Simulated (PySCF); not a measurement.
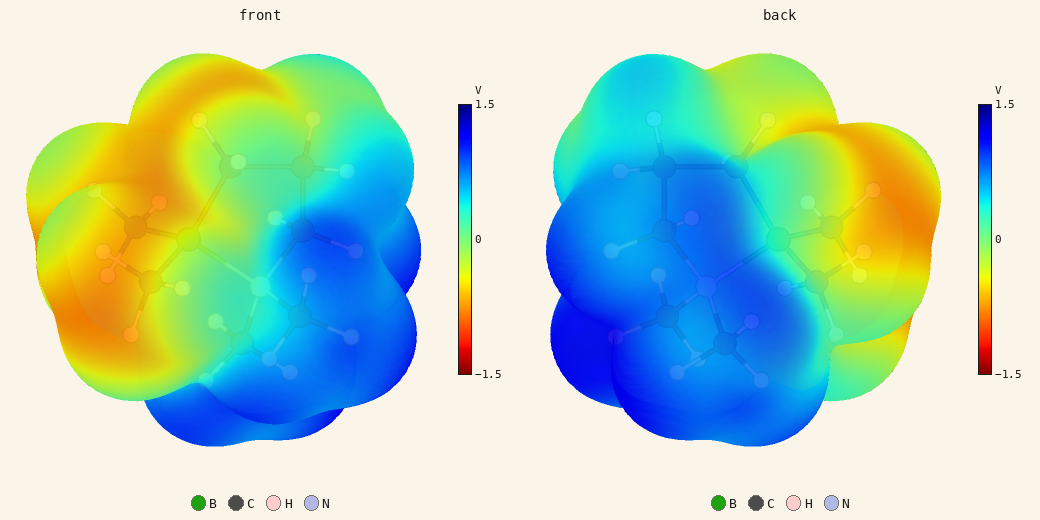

*C₇H₁₈BN (BMe2(dmp)). The molecular electrostatic potential painted on the density surface at 0.002 e/bohr³, seen from the front and from behind; red is negative and blue positive.*

Geometry: PBE0-D3(BJ)/def2-SVP.

Computed with PySCF 2.14.0, CAM-B3LYP/def2-SVPD, SCF density, gas phase.

```xyz
27

B     0.5770    0.5931    0.3872
C     0.2336    0.7873    1.9627
H    -0.8412    0.8586    2.2106
H     0.6718    1.7509    2.2744
H     0.6780    0.0234    2.6247
C     2.1609    0.3689    0.1521
H     2.4731    0.3098   -0.9045
H     2.5705   -0.5154    0.6746
H     2.6922    1.2380    0.5766
C    -0.1482    1.7261   -0.5560
C    -1.4738    1.1293   -1.0715
C    -1.6497   -0.2143   -0.3748
N    -0.2942   -0.7797   -0.1792
C    -0.3068   -1.9014    0.7616
C     0.2534   -1.2353   -1.4643
H    -0.3360    2.6394    0.0307
H     0.4820    2.0407   -1.4047
H    -1.4591    0.9851   -2.1643
H    -2.3522    1.7611   -0.8690
H    -2.0784   -0.0759    0.6271
H    -2.2866   -0.9321   -0.9209
H     0.7263   -2.2125    0.9665
H    -0.8681   -2.7536    0.3441
H    -0.7708   -1.5876    1.7029
H     0.3786   -0.3824   -2.1407
H    -0.4210   -1.9755   -1.9256
H     1.2361   -1.6916   -1.3000
```

Question: Where is the surface potential most negative and most positive?

Answer: The most negative region (about −0.8 V, or −18 kcal/mol for a unit charge) lies over C2, C6 and C10, the most positive (about +1.2 V, or +28 kcal/mol for a unit charge) over H21, H23 and H26.

Question: How polar is the molecule by this calculation?

Answer: Its dipole moment is 4.11 D.

Cost: the TDDFT CAM-B3LYP/def2-SVPD run behind this (27 atoms in its input) took 3.9 min on one thread of Arm Neoverse V1, with a peak memory of 1.7 GiB. The host was shared, so the time is rough.
